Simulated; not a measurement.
**CO: geometry relaxation**

System: CO.
Method: RKS PBE0-D4/def2-SVPD.

Figures and captions count atoms from 1; the log counts them from 0 in places.

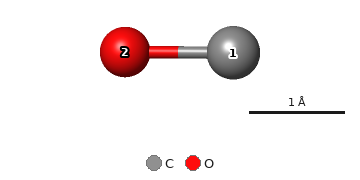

The structure as given in the input (ball-and-stick view, seen on its broad side; atoms are numbered from 1 in the order of the input). Bond lengths as drawn: C–O 1.14 Å.

Summary

```csv
quantity,value
outcome,converged
total energy,−3077.6797 eV
mean-field energy,−3077.6711 eV
largest force (length of the vector) at the end,0.002 eV/Å
hardware,"1 thread of Arm Neoverse V2, 112 GiB of memory available, shared host"
wall time,1.1 s
peak memory,0.08 GiB
```

The input
```yaml
crystal:
  periodic: [false, false, false]
  atoms:
    - { symbol: C, position_ang: [0.0, 0.0, 0.189082] }
    - { symbol: O, position_ang: [0.0, 0.0, 1.330918] }
basis:
  gaussian: { orbitals: def2-SVPD }
hamiltonian:
  xc: pbe0
  dispersion: d4
output:
  forces: true
relax:
  f_tol: 0.003
  max_steps: 120
```

Launch command:
```bash
dft run input.yaml --threads 1 --pin off --max-ram 2560MiB --backend cpu --events-out ev --progress --plain --runs-dir out
```

Output
```
The last accepted step is kept in [file] (removed where the run ends without a failure and the disk answers)
Engine: dft, aarch64-unknown-linux-gnu
Functional definition: PBE0
  parameter a = 0.25
  parameter kappa = 0.804
  parameter beta = 0.06672455060314922
  exchange = (1 - a)*pbe_x(kappa = kappa, mu = beta*pi^2/3) + a*exact_x
  correlation = pbe_c(beta = beta)
354 factors; their error is unknown
mean field evaluation 1: about -3076.0001 eV, gradient 3.1e1 eV
mean field evaluation 2: about -3070.1545 eV, gradient 6.6e1 eV
mean field evaluation 4: about -3077.6586 eV, gradient 6.7e-1 eV
mean field evaluation 8: about -3077.6601 eV, gradient 8.4e-4 eV
mean field -3077.66009165 eV, -113.1019222551 hartree, gradient 7.8e-5 eV, S^2 0.000000; 0 other end points of the search recorded, 0 dependent functions left out
the calculation of the forces begins
reference -3077.66011657 eV, -113.1019231710 hartree; 7, 7 occupied and 36, 36 virtual orbitals, 354 factors
relax step   1: F+E_penalty+E_count = -3077.66868985 eV  Δ(F+E_penalty+E_count) = +0.000e0 eV  max|allowed force component| = 1.633e0 eV/Å  Δτ_max = 0.0000 Å  (21 SCF iters, accepted)
these checks for a lower state are left out or cut short: starts, cluster_reference, orbital_swaps, neighbouring_geometries, increment
354 factors; their error is unknown
mean field evaluation 16: about -3077.6711 eV, gradient 2.4e-5 eV
mean field -3077.67105911 eV, -113.1023253021 hartree, gradient 2.0e-5 eV, S^2 0.000000; 0 other end points of the search recorded, 0 dependent functions left out
the calculation of the forces begins
reference -3077.67108398 eV, -113.1023262159 hartree; 7, 7 occupied and 36, 36 virtual orbitals, 354 factors
relax step   2: F+E_penalty+E_count = -3077.67965836 eV  Δ(F+E_penalty+E_count) = -1.097e-2 eV  max|allowed force component| = 5.955e-2 eV/Å  Δτ_max = 0.0069 Å  (26 SCF iters, accepted)
these checks for a lower state are left out or cut short: starts, cluster_reference, orbital_swaps, neighbouring_geometries, increment
354 factors; their error is unknown
mean field -3077.67107283 eV, -113.1023258061 hartree, gradient 4.3e-5 eV, S^2 0.000000; 0 other end points of the search recorded, 0 dependent functions left out
the calculation of the forces begins
reference -3077.67109770 eV, -113.1023267200 hartree; 7, 7 occupied and 36, 36 virtual orbitals, 354 factors
relax step   3: F+E_penalty+E_count = -3077.67967204 eV  Δ(F+E_penalty+E_count) = -1.368e-5 eV  max|allowed force component| = 1.873e-3 eV/Å  Δτ_max = 0.0002 Å  (17 SCF iters, accepted)
354 factors; their error is unknown
mean field evaluation 32: about -3077.6706 eV, gradient 8.9e-2 eV
```

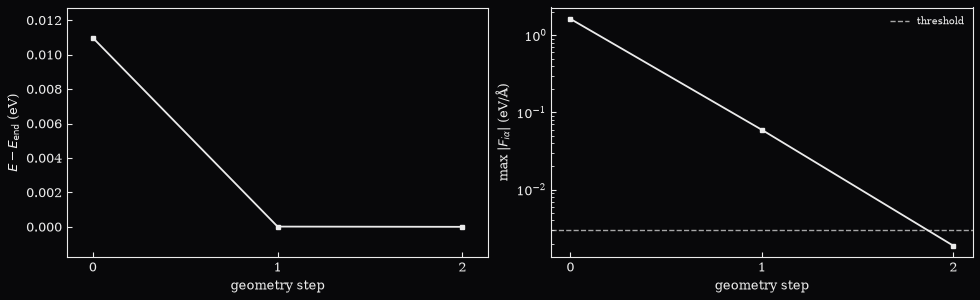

Progress of the relaxation, step by step (the first geometry is step 0 here and step 1 in the log). Over 2 geometry steps the energy falls by 0.011 eV. The largest force component goes from 1.6 to 0.0019 eV/Å. The largest moves after the best rigid fit, 0.007 Å, are those of C1 and O2. Largest moves by element: O 0.007 Å, C 0.007 Å. Among the contacts that change: C1–O2 1.142 → 1.129 Å. (Atoms are counted from 1 in the order of the input.)

```
mean field -3077.67107283 eV, -113.1023258061 hartree, gradient 4.3e-5 eV, S^2 0.000000; 1 other end points of the search recorded, 0 dependent functions left out
the calculation of the forces begins
reference -3077.67109770 eV, -113.1023267200 hartree; 7, 7 occupied and 36, 36 virtual orbitals, 354 factors
Total energy: -3077.67969691 eV, -113.1026427352 hartree
Atom 0 at     0.000000    -0.000000     0.195695 Å, force    -0.000000     0.000000     0.001873 eV/Å
Atom 1 at    -0.000000     0.000000     1.324305 Å, force     0.000000    -0.000000    -0.001873 eV/Å
Dipole moment:    -0.000000    -0.000000     0.026296 e Å
```

Trajectory as extended XYZ (Å, eV, eV/Å), 3 frames, from step=1 to step=3
```
2
Properties=species:S:1:pos:R:3:forces:R:3 step=1 energy=-3077.66869
C     0.0000    0.0000    0.1891    0.0000   0.0000   1.6334
O     0.0000    0.0000    1.3309    0.0000   0.0000  -1.6334
2
Properties=species:S:1:pos:R:3:forces:R:3 step=2 energy=-3077.67966
C     0.0000    0.0000    0.1959    0.0000   0.0000  -0.0596
O     0.0000    0.0000    1.3241    0.0000   0.0000   0.0596
2
Properties=species:S:1:pos:R:3:forces:R:3 step=3 energy=-3077.67967
C     0.0000    0.0000    0.1957    0.0000   0.0000   0.0019
O     0.0000    0.0000    1.3243    0.0000   0.0000  -0.0019
```
